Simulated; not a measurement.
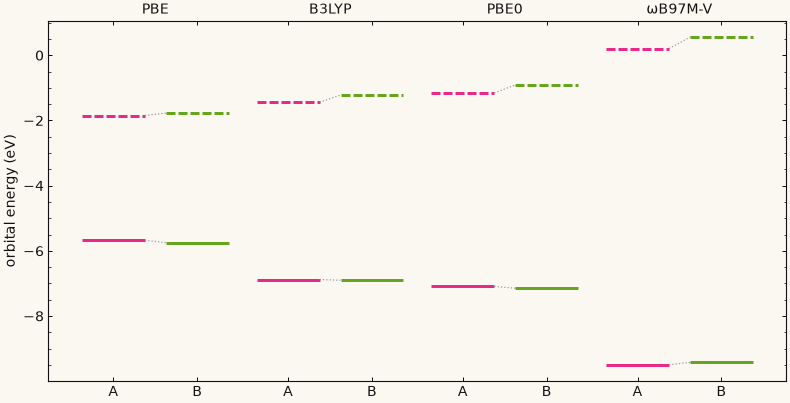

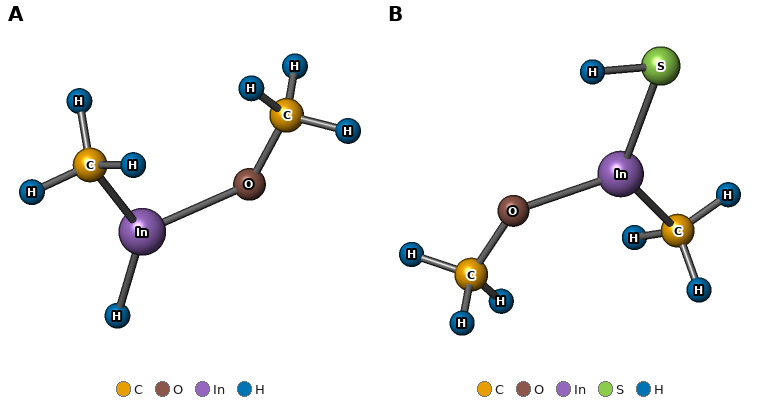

One change: A, C₂H₇InO (SMILES C[O][InH][CH3]), becomes B, C₂H₇InOS (SMILES C[O][In]([CH3])[SH]). H on In is replaced by SH. HOMO (solid) and LUMO (dashed) computed in def2-TZVPP at PBE0-D4/def2-TZVP geometries, both minima by their frequencies, gas phase. Empty levels above zero depend strongly on the basis.

Question: What does the change do to HOMO and LUMO?

Answer: PBE: the HOMO falls by 0.07 eV, the LUMO rises by 0.07 eV, and the separation goes from 3.83 to 3.97 eV. B3LYP: the HOMO falls by 0.02 eV, the LUMO rises by 0.22 eV, and the separation goes from 5.44 to 5.68 eV. PBE0: the HOMO falls by 0.06 eV, the LUMO rises by 0.24 eV, and the separation goes from 5.93 to 6.24 eV. ωB97M-V: the HOMO rises by 0.07 eV, the LUMO rises by 0.35 eV, and the separation goes from 9.70 to 9.98 eV.

Question: Do the functionals agree on the effect?

Answer: They agree on the larger shifts, and differ in sign only where the shift is under 0.1 eV; the HOMO shift lies between −0.07 and 0.07 eV and the LUMO shift between 0.07 and 0.35 eV, while the separations themselves differ by up to 6.0 eV between functionals.

Caveats: core potentials past krypton; spin-orbit coupling is left out, and with In it can shift these values; one conformer of each flexible molecule.
